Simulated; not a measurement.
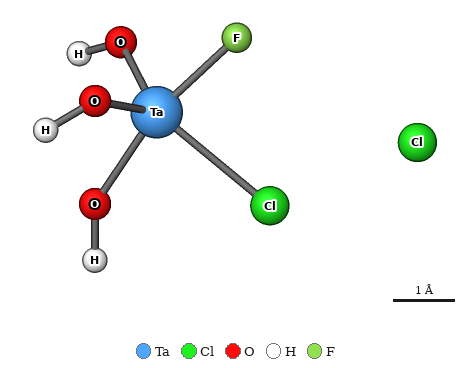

The structure as given in the input (ball-and-stick view, seen at a tilt). Sticks mark near contacts. Bond lengths as drawn: Cl–Ta 2.42 Å, F–Ta 1.89 Å, H–O 0.97 Å and O–Ta 1.90 to 1.92 Å.

## Frequency calculation of TaH₃Cl₂O₃F

The run: frequency calculation of TaH₃Cl₂O₃F, multiplicity 2. Method and program: UKS PBE/def2-SVP.

It belongs to a series of runs on one base structure; here: vibrations at the highest image of the band.

## Input file
```yaml
crystal:
  periodic: [false, false, false]
  atoms:
    - { symbol: Ta, position_ang: [0.071623, -0.052269, 0.167444] }
    - { symbol: Cl, position_ang: [2.346901, -0.189526, 0.985694] }
    - { symbol: O, position_ang: [-0.354877, -0.225881, 2.030547] }
    - { symbol: H, position_ang: [-0.038437, -0.324423, 2.94249] }
    - { symbol: F, position_ang: [0.882637, 0.095128, -1.530655] }
    - { symbol: O, position_ang: [-0.867998, 1.587356, -0.035265] }
    - { symbol: H, position_ang: [-1.442839, 2.020584, 0.620938] }
    - { symbol: O, position_ang: [-0.946777, -1.572012, -0.347844] }
    - { symbol: H, position_ang: [-1.54557, -2.096673, 0.213314] }
    - { symbol: Cl, position_ang: [4.258439, -0.061382, -0.940163] }
magnetization:
  spin_polarized: true
  initial_magnetization: 1
basis:
  gaussian: { orbitals: def2-SVP }
hamiltonian:
  xc: pbe
phonons: {}
```

Machine: 4 threads of Arm Neoverse V2, 24 GiB of memory available, shared host.

Launch command:
```bash
dft run input.yaml --threads 4 --pin off --max-ram 5120MiB --backend cpu --events-out ev --progress --plain --runs-dir out
```

## Output
```
Engine: dft, aarch64-unknown-linux-gnu
Functional definition: PBE
  parameter kappa = 0.804
  parameter beta = 0.06672455060314922
  exchange = pbe_x(kappa = kappa, mu = beta*pi^2/3)
  correlation = pbe_c(beta = beta)
1445 factors; their error is unknown
mean field evaluation 1: about -35458.6268 eV, gradient 7.3e1 eV
mean field evaluation 2: about -35186.6713 eV, gradient 2.4e2 eV
mean field evaluation 4: about -35473.9995 eV, gradient 3.1e1 eV
mean field evaluation 8: about -35477.4728 eV, gradient 8.7e-1 eV
mean field evaluation 16: about -35477.4066 eV, gradient 1.7e-3 eV
mean field evaluation 32: about -35477.3625 eV, gradient 2.5e0 eV
mean field -35477.40656492 eV, -1303.7706438111 hartree, gradient 3.0e-5 eV, S^2 0.751205; 4 other end points of the search recorded, 0 dependent functions left out
the calculation of the forces begins
reference -35477.40663027 eV, -1303.7706462125 hartree; 42, 41 occupied and 97, 98 virtual orbitals, 1445 factors
these checks for a lower state are left out or cut short: stability, starts, cluster_reference, orbital_swaps, neighbouring_geometries, increment
1445 factors; their error is unknown
mean field -35477.40644491 eV, -1303.7706394005 hartree, gradient 1.9e-6 eV, S^2 0.751205; 0 other end points of the search recorded, 0 dependent functions left out
[... from here on the field's lines of each further geometry are left out, up to the last ...]
the calculation of the forces begins
reference -35477.40662710 eV, -1303.7706460960 hartree; 42, 41 occupied and 97, 98 virtual orbitals, 1445 factors
these checks for a lower state are left out or cut short: stability, starts, cluster_reference, orbital_swaps, neighbouring_geometries, increment
1445 factors; their error is unknown
mean field -35477.40656099 eV, -1303.7706436666 hartree, gradient 9.0e-6 eV, S^2 0.751205; 0 other end points of the search recorded, 0 dependent functions left out
the calculation of the forces begins
reference -35477.40662634 eV, -1303.7706460680 hartree; 42, 41 occupied and 97, 98 virtual orbitals, 1445 factors
WARN: phonons: modes at or below zero, which the zero-point energy, F, S and C_V leave out: 1, the lowest at -19.34 cm⁻¹. A minimum has none, and a first-order saddle one
Total energy: -35477.40663027 eV, -1303.7706462125 hartree
Atom 0 at     0.071623    -0.052269     0.167444 Å, force     0.000311    -0.000593     0.000572 eV/Å
Atom 1 at     2.346901    -0.189526     0.985694 Å, force    -0.000148     0.000150     0.000162 eV/Å
Atom 2 at    -0.354877    -0.225881     2.030547 Å, force    -0.000008    -0.000175    -0.000017 eV/Å
Atom 3 at    -0.038437    -0.324423     2.942490 Å, force    -0.000056     0.000044    -0.000047 eV/Å
Atom 4 at     0.882637     0.095128    -1.530655 Å, force    -0.000363     0.001012    -0.000858 eV/Å
Atom 5 at    -0.867998     1.587356    -0.035265 Å, force     0.000244    -0.000100    -0.000317 eV/Å
Atom 6 at    -1.442839     2.020584     0.620938 Å, force    -0.000011    -0.000021    -0.000045 eV/Å
Atom 7 at    -0.946777    -1.572012    -0.347844 Å, force    -0.000195    -0.000225     0.000224 eV/Å
Atom 8 at    -1.545570    -2.096673     0.213314 Å, force     0.000060     0.000115     0.000171 eV/Å
Atom 9 at     4.258439    -0.061382    -0.940163 Å, force     0.000166    -0.000207     0.000154 eV/Å
Dipole moment:    -1.328365    -0.068919     1.053983 e Å
Vibrations: -19.34 44.62 48.53 126.35 138.21 148.69 189.57 205.00 220.07 248.20 292.31 319.54 335.78 417.40 462.50 474.89 489.73 672.93 693.09 709.58 724.39 3765.29 3769.58 3813.85 cm⁻¹, zero-point energy 1.135082 eV
```

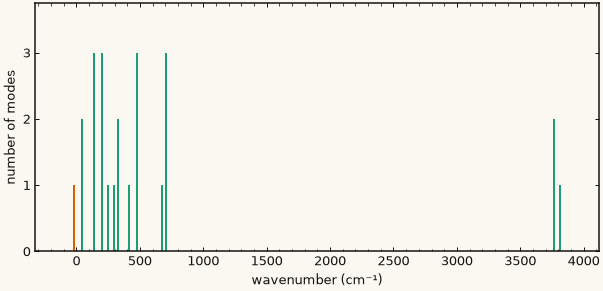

Harmonic vibrational wavenumbers from the force constants; neighbouring modes closer than 17 cm⁻¹ are counted in one stick, and imaginary ones are drawn at negative wavenumbers. 24 modes from 19i to 3814 cm⁻¹, 1 imaginary beyond 8i (19i cm⁻¹): not a clean minimum; so soft a mode can be a shallow saddle, an incomplete relaxation or noise of the force constants.

## Summary

| quantity | value |
| --- | --- |
| outcome | converged |
| total energy | −35477.4066 eV |
| mean-field energy | −35477.4066 eV |
| ⟨S²⟩ | 0.751 |
| largest force (length of the vector) | 0.001 eV/Å |
| wall time | 1.9 min (CPU time 7.2 min) |
| peak memory | 0.27 GiB |
